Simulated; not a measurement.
**Single-point calculation of CuO (part 1 of 2)**

CuO (R-3m, 4 atoms in the cell), computed with DFT PBE+U, scalar-relativistic, plane waves, PAW, Ueff = 2 eV on Cu d, spin-polarised.

The structure was built on a prototype by a generator; it need not be a known phase. Figures and captions count atoms from 1; the log counts them from 0 in places.

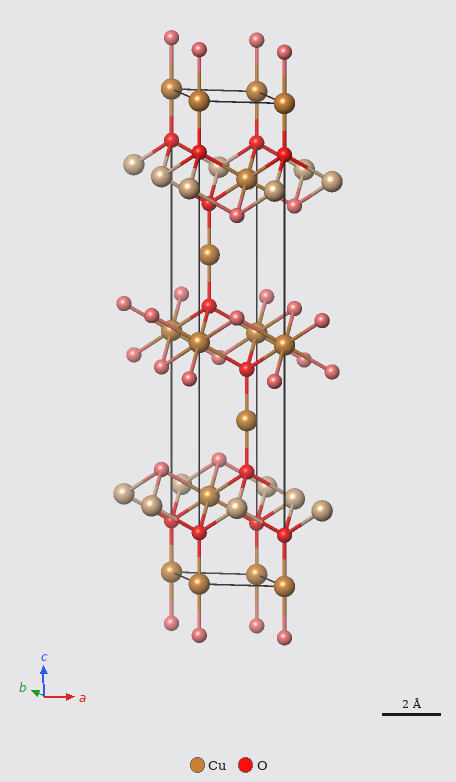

*The structure as given in the input (ball-and-stick view of the cell 3 times as large as that of the calculation, set on its symmetry axes, seen slightly off an axis; neighbours outside the cell are drawn fainter). An atom can appear more than once, as a periodic image.*

### Results in brief

- outcome: converged
- space group (tolerance 0.01 Å): R-3m (166)
- electrons treated: 50
- free energy: −14381.1393 eV
- Fermi energy: 9.800 eV
- gap on the k-point mesh: none (metallic)
- net moment of the cell: 1.72 μB
- integrated absolute moment: 1.77 μB
- pressure: 1.04 GPa
- largest force (length of the vector): 0.219 eV/Å
- hardware: 1 thread of Arm Neoverse V1, 24 GiB of memory available, shared host
- wall time: 4.5 min
- peak memory: 1.7 GiB

The electronic state found may not be the lowest one.

### The input
```yaml
crystal:
  lattice:
    - [1.5136020317, 0.8738785405, 5.667679451]
    - [-1.5136020317, 0.8738785405, 5.667679451]
    - [0.0, -1.7477570809, 5.667679451]
  atoms:
    - { symbol: Cu, position: [0.0, 0.0, 0.0] }
    - { symbol: Cu, position: [0.5, 0.5, 0.5], spin: 1.0 }
    - { symbol: O, position: [0.1061648437, 0.1061648437, 0.1061648437] }
    - { symbol: O, position: [0.8938351563, 0.8938351563, 0.8938351563] }
basis:
  ecutwfc: 420
kpoints:
  mp_grid: { grid: [18, 18, 18] }
hamiltonian:
  xc: pbe
  hubbard: { sites: [{ species: Cu, l: d, u_eff: 2.0 }] }
scf:
  occupations: { method: gaussian, width: 0.05 }
output:
  forces: true
  stress: true
  eigenvalues: true
  populations: true
  write_density: true
  write_potential: true
  elf: true
  volumetric_format: npy
magnetization:
  spin_polarized: true
```

Run as:
```bash
dft run input.yaml --threads 1 --pin off --max-ram 2560MiB --backend cpu --events-out ev --progress --plain --runs-dir out
```

### Log
```
basis.fft_grid_basis auto: the FFT boxes are laid along the combinations [[1, -1, 0], [0, 1, 0], [0, -1, 1]] of the cell's own vectors, 3.027, 5.931 and 3.027 Å long. The dense box has 24×40×24 points. Along the cell's own vectors, as sized, it would have 40×40×40, 2.78 times as many. Of the 12 symmetry operations that the crystal satisfies within crystal.symmetry.tolerance (time reversal apart; of a slab, those that keep its plane) the dense box along the cell's own vectors carries 12, and the one as laid loses 8 of those. basis.fft_grid_basis: typed keeps the cell's own vectors: state it where this run's energies or levels are differenced outside the engine with another run's, or held beside a run that keeps those vectors. Those combinations have planes normal to reciprocal vector 3, as the cell's own vectors have. Each planar average written beside output.write_density, output.write_potential has a row for each plane of the box: 24. The volumetric files lie along those combinations, not along the cell's own vectors: a cube or XSF file states them, and fields.json those of NumPy files.
Cu: projections on atomic orbitals take those of the free atom [Ne] 3s2 3p6 3d10 4s1, of charge +0.00 (hamiltonian.pseudopotentials.projection_atoms); the dataset's partial waves leave at most 2.0e-6 of an orbital's norm unspanned inside its sphere
O: projections on atomic orbitals take those of the free atom [He] 2s2 2p4, of charge +0.00 (hamiltonian.pseudopotentials.projection_atoms); the dataset's partial waves leave at most 1.9e-8 of an orbital's norm unspanned inside its sphere
Engine: dft, aarch64-unknown-linux-gnu
Pseudopotentials: kind: paw
Pseudopotential: Cu, paw, valence charge 19, recommended cutoff 420 eV (normal), Cu.paw
Pseudopotential: O, paw, valence charge 6, recommended cutoff 420 eV (normal), O.paw
Functional definition: PBE
  parameter kappa = 0.804
  parameter beta = 0.06672455060314922
  exchange = pbe_x(kappa = kappa, mu = beta*pi^2/3)
  correlation = pbe_c(beta = beta)
Crystal: 4 atoms, lattice volume = 44.980 Å³
Basis set: ecut = 420 eV, 859 PW (Γ), FFT grids on a1−a2, a2, −a2+a3, exchange–correlation on 48×80×48 points (8 copies of the dense FFT grid, shifted against one another)
Bands: 31, of which v1, the nominal top of the filled ones, is band 25 counted from 1 (24 counted from 0)
Symmetry: 12 space group operations
Space group: R-3m (ITA 166), of the structure as read, at distance tolerance 3.6e-5 Å
Magnetic group: BNS 166.97 (UNI 1327), of the structure as read, at distance tolerance 3.6e-5 Å
k-points: 580 of 5832
Non-local potential: Cu, projectors of the file, l = 0: 3, l = 1: 2, l = 2: 3, l = 3: 1
Non-local potential: O, projectors of the file, l = 0: 2, l = 1: 2, l = 2: 1
PAW form: soft (Blöchl's): semilocal exchange-correlation on the pseudo side does not see the compensation charge
PAW one-centre angular grid: Cu, 590 points (default); XC on 64 Gauss nodes
PAW one-centre angular grid: O, 110 points (default); XC on 64 Gauss nodes
Initial density: superposition of atomic densities (chi_scale 0.1, normalization cell, long waves kept (reshape's long-wave potential 0.38 eV rms))
Starting moments: Σ|m| = 1 μB on 1 of 4 sites
Initial wavefunctions: pseudopotential atomic-orbital guess
Functional: x = pbe(κ = 0.804, μ = 0.2195149727645171), c = pbe(β = 0.06672455060314922)
SCF iter   1: F=—  HF=-14381.230183 eV  |F-HF|=—  |Δ(HF+E_count)|=         —  Δρ=6.33e-2 (↑6.33e-2 ↓4.41e-2)  dr2=5.05e0  dr2_m=2.40e-1  M=0.963 μB ∫|m|=0.965 μB  β_m=0.30  ethr=3.10e-3  ⟨swp⟩=5.6  Hψ=126537  notcnv=0
preconditioner: auto → Kerker (q_TF=auto, 2.777 Å⁻¹)  [metal: Δε(μ)=0.001 eV  Ē_g=12.471 eV  σ=0.050 eV  W_gap=0.01  n_scr=16 (ndim 8)  ℏωp=32.3 eV  f_vac=0.013  D(μ)=3.40/eV (n_scr^D=36)]
spin=Collinear: Kerker preconditioning applied to the charge; magnetization (m = ρ↑ − ρ↓) channel mixes plain (no charge-response kernel on spin).
SCF iter   2: F=—  HF=-14381.049522 eV  |F-HF|=—  |Δ(HF+E_count)|=   1.81e-1  Δρ=3.18e-2 (↑3.00e-2 ↓3.18e-2)  dr2=1.09e0  dr2_m=2.11e-1  M=1.014 μB ∫|m|=1.019 μB  β_m=0.30  ethr=3.10e-3  ⟨swp⟩=2.0  Hψ=63295  notcnv=0  defer=1576
SCF iter   3: F=—  HF=-14381.115424 eV  |F-HF|=—  |Δ(HF+E_count)|=   6.59e-2  Δρ=2.42e-2 (↑2.35e-2 ↓2.42e-2)  dr2=1.29e0  dr2_m=6.45e-2  M=1.259 μB ∫|m|=1.265 μB  β_m=0.30  ethr=2.18e-3  ⟨swp⟩=2.0  Hψ=50227  notcnv=0  defer=1574
SCF iter   4: F=—  HF=-14381.099153 eV  |F-HF|=—  |Δ(HF+E_count)|=   1.63e-2  Δρ=1.89e-2 (↑1.50e-2 ↓1.89e-2)  dr2=2.00e-1  dr2_m=7.26e-2  M=1.299 μB ∫|m|=1.309 μB  β_m=0.30  ethr=2.18e-3  ⟨swp⟩=2.1  Hψ=40307  notcnv=0  defer=1573
SCF iter   5: F=—  HF=-14381.078426 eV  |F-HF|=—  |Δ(HF+E_count)|=   2.07e-2  Δρ=1.26e-2 (↑1.18e-2 ↓1.26e-2)  dr2=5.79e-2  dr2_m=5.02e-2  M=1.369 μB ∫|m|=1.383 μB  β_m=1.00  ethr=4.00e-4  ⟨swp⟩=2.1  Hψ=64867  notcnv=0  defer=1596
SCF iter   6: F=—  HF=-14381.104601 eV  |F-HF|=—  |Δ(HF+E_count)|=   2.62e-2  Δρ=2.03e-2 (↑8.62e-3 ↓2.03e-2)  dr2=2.92e-1  dr2_m=1.94e-2  M=1.378 μB ∫|m|=1.409 μB  β_m=0.30  ethr=1.16e-4  ⟨swp⟩=2.2  Hψ=58373  notcnv=0  defer=1596
SCF iter   7: F=—  HF=-14381.124716 eV  |F-HF|=—  |Δ(HF+E_count)|=   2.01e-2  Δρ=1.20e-2 (↑7.54e-3 ↓1.20e-2)  dr2=1.09e-1  dr2_m=1.54e-2  M=1.493 μB ∫|m|=1.523 μB  β_m=1.00  ethr=1.16e-4  ⟨swp⟩=2.0  Hψ=65462  notcnv=0  defer=1637
SCF iter   8: F=—  HF=-14381.115521 eV  |F-HF|=—  |Δ(HF+E_count)|=   9.20e-3  Δρ=5.97e-3 (↑5.97e-3 ↓3.33e-3)  dr2=2.18e-2  dr2_m=2.65e-3  M=1.546 μB ∫|m|=1.582 μB  β_m=0.30  ethr=1.16e-4  ⟨swp⟩=2.1  Hψ=49040  notcnv=0  defer=1640
SCF iter   9: F=—  HF=-14381.125496 eV  |F-HF|=—  |Δ(HF+E_count)|=   9.98e-3  Δρ=6.17e-3 (↑5.91e-3 ↓6.17e-3)  dr2=3.22e-2  dr2_m=5.13e-3  M=1.590 μB ∫|m|=1.626 μB  β_m=1.00  ethr=4.35e-5  ⟨swp⟩=1.6  Hψ=39784  notcnv=0  defer=1634
SCF iter  10: F=—  HF=-14381.128798 eV  |F-HF|=—  |Δ(HF+E_count)|=   3.30e-3  Δρ=2.35e-3 (↑2.19e-3 ↓2.35e-3)  dr2=3.77e-3  dr2_m=1.12e-3  M=1.626 μB ∫|m|=1.666 μB  β_m=1.00  ethr=4.35e-5  ⟨swp⟩=2.0  Hψ=55501  notcnv=0  defer=1634
SCF iter  11: F=—  HF=-14381.132024 eV  |F-HF|=—  |Δ(HF+E_count)|=   3.23e-3  Δρ=2.34e-3 (↑1.48e-3 ↓2.34e-3)  dr2=3.43e-3  dr2_m=6.15e-4  M=1.652 μB ∫|m|=1.694 μB  β_m=1.00  ethr=7.53e-6  ⟨swp⟩=1.0  Hψ=39031  notcnv=0  defer=1629
SCF iter  12: F=—  HF=-14381.134501 eV  |F-HF|=—  |Δ(HF+E_count)|=   2.48e-3  Δρ=3.29e-3 (↑6.65e-4 ↓3.29e-3)  dr2=4.18e-3  dr2_m=1.16e-3  M=1.651 μB ∫|m|=1.696 μB  β_m=0.30  ethr=6.86e-6  ⟨swp⟩=2.0  Hψ=52438  notcnv=0  defer=1632
SCF iter  13: F=—  HF=-14381.136111 eV  |F-HF|=—  |Δ(HF+E_count)|=   1.61e-3  Δρ=1.39e-3 (↑9.79e-4 ↓1.39e-3)  dr2=4.24e-4  dr2_m=4.72e-4  M=1.675 μB ∫|m|=1.719 μB  β_m=1.00  ethr=6.86e-6  ⟨swp⟩=2.5  Hψ=51757  notcnv=0  defer=1628
SCF iter  14: F=—  HF=-14381.136966 eV  |F-HF|=—  |Δ(HF+E_count)|=   8.55e-4  Δρ=7.44e-4 (↑5.77e-4 ↓7.44e-4)  dr2=2.57e-4  dr2_m=1.12e-4  M=1.686 μB ∫|m|=1.732 μB  β_m=1.00  ethr=8.48e-7  ⟨swp⟩=2.1  Hψ=52411  notcnv=0  defer=1628
SCF iter  15: F=—  HF=-14381.137745 eV  |F-HF|=—  |Δ(HF+E_count)|=   7.79e-4  Δρ=3.56e-4 (↑3.56e-4 ↓3.11e-4)  dr2=1.29e-5  dr2_m=3.98e-5  M=1.692 μB ∫|m|=1.739 μB  β_m=0.30  ethr=5.14e-7  ⟨swp⟩=2.0  Hψ=49978  notcnv=0  defer=1626
Mixer restart at iter 15: flushing history
spin-set hold released at iteration 15 (site moments contracting): the magnetisation degrees of freedom join the quasi-Newton model from the next iteration; the mixer history was flushed
SCF iter  16: F=—  HF=-14381.138394 eV  |F-HF|=—  |Δ(HF+E_count)|=   6.49e-4  Δρ=7.58e-4 (↑5.29e-4 ↓7.58e-4)  dr2=1.41e-4  dr2_m=1.35e-4  M=1.699 μB ∫|m|=1.747 μB  β_m=0.65  ethr=2.58e-8  ⟨swp⟩=2.0  Hψ=63815  notcnv=0  defer=1626
SCF iter  17: F=—  HF=-14381.139068 eV  |F-HF|=—  |Δ(HF+E_count)|=   6.74e-4  Δρ=6.78e-4 (↑6.47e-4 ↓6.78e-4)  dr2=2.22e-5  dr2_m=1.74e-4  M=1.709 μB ∫|m|=1.757 μB  β_m=0.82  ethr=2.58e-8  ⟨swp⟩=2.0  Hψ=63380  notcnv=0  defer=1626
SCF iter  18: F=—  HF=-14381.139585 eV  |F-HF|=—  |Δ(HF+E_count)|=   5.17e-4  Δρ=2.23e-3 (↑6.83e-4 ↓2.23e-3)  dr2=2.69e-3  dr2_m=3.65e-4  M=1.726 μB ∫|m|=1.777 μB  β_m=0.60  ethr=2.58e-8  ⟨swp⟩=2.9  Hψ=72766  notcnv=0  defer=1626  recentre
SCF iter  19: F=—  HF=-14381.139324 eV  |F-HF|=—  |Δ(HF+E_count)|=   2.61e-4  Δρ=5.32e-4 (↑2.47e-4 ↓5.32e-4)  dr2=1.26e-4  dr2_m=2.63e-5  M=1.722 μB ∫|m|=1.772 μB  β_m=0.54  ethr=2.58e-8  ⟨swp⟩=3.0  Hψ=69578  notcnv=0  defer=1630
SCF iter  20: F=—  HF=-14381.139305 eV  |F-HF|=—  |Δ(HF+E_count)|=   1.95e-5  Δρ=2.12e-4 (↑6.91e-5 ↓2.12e-4)  dr2=1.24e-5  dr2_m=4.65e-6  M=1.723 μB ∫|m|=1.774 μB  β_m=0.77  ethr=2.58e-8  ⟨swp⟩=2.0  Hψ=65011  notcnv=0  defer=1664
SCF iter  21: F=—  HF=-14381.139309 eV  |F-HF|=—  |Δ(HF+E_count)|=   4.17e-6  Δρ=2.62e-4 (↑4.37e-5 ↓2.62e-4)  dr2=2.91e-5  dr2_m=5.44e-6  M=1.723 μB ∫|m|=1.774 μB  β_m=0.88  ethr=2.47e-8  ⟨swp⟩=1.0  Hψ=34652  notcnv=0  defer=1666
SCF iter  22: F=—  HF=-14381.139307 eV  |F-HF|=—  |Δ(HF+E_count)|=   1.97e-6  Δρ=1.47e-5 (↑1.47e-5 ↓5.74e-6)  dr2=1.51e-7  dr2_m=1.59e-8  M=1.724 μB ∫|m|=1.775 μB  β_m=0.80  ethr=2.47e-8  ⟨swp⟩=2.1  Hψ=43729  notcnv=0  defer=1666
SCF iter  23: F=—  HF=-14381.139307 eV  |F-HF|=—  |Δ(HF+E_count)|=   4.05e-8  Δρ=1.30e-5 (↑4.75e-6 ↓1.30e-5)  dr2=1.00e-7  dr2_m=1.27e-8  M=1.724 μB ∫|m|=1.775 μB  β_m=0.90  ethr=2.00e-10  ⟨swp⟩=12.0  Hψ=224280  notcnv=0
iter 24 met the thresholds in force, and the SCF goes on: an eigenvalue changes by 1.47 meV, over its tolerance of 0.50 meV (output.eigenvalues, Limitations)
SCF iter  24: F=-14381.139307 eV  HF=-14381.139307 eV  |F-HF|=5.88e-8  |Δ(HF+E_count)|=   4.78e-9  Δρ=8.96e-6 (↑4.47e-6 ↓8.96e-6)  dr2=5.44e-8  dr2_m=5.42e-9  M=1.724 μB ∫|m|=1.775 μB  β_m=0.70  ethr=2.00e-10  ⟨swp⟩=6.0  Hψ=175087  notcnv=0
SCF iter  25: F=-14381.139307 eV  HF=-14381.139307 eV  |F-HF|=3.09e-10  |Δ(HF+E_count)|=   5.90e-9  Δρ=5.20e-7 (↑5.20e-7 ↓4.57e-7)  dr2=5.01e-10  dr2_m=9.89e-12  M=1.724 μB ∫|m|=1.775 μB  ethr=1.09e-10  ⟨swp⟩=5.0  Hψ=183076  notcnv=0
SCF 1 converged in 25 iterations: F = -14381.139307 eV  dr2 = 5.01e-10
  greatest PAW one-centre occupation: 1.000 electrons in one spin orbital (limit 2), on the Cu atom at site 0 (counted from 0), in its partial waves of l = 0
```
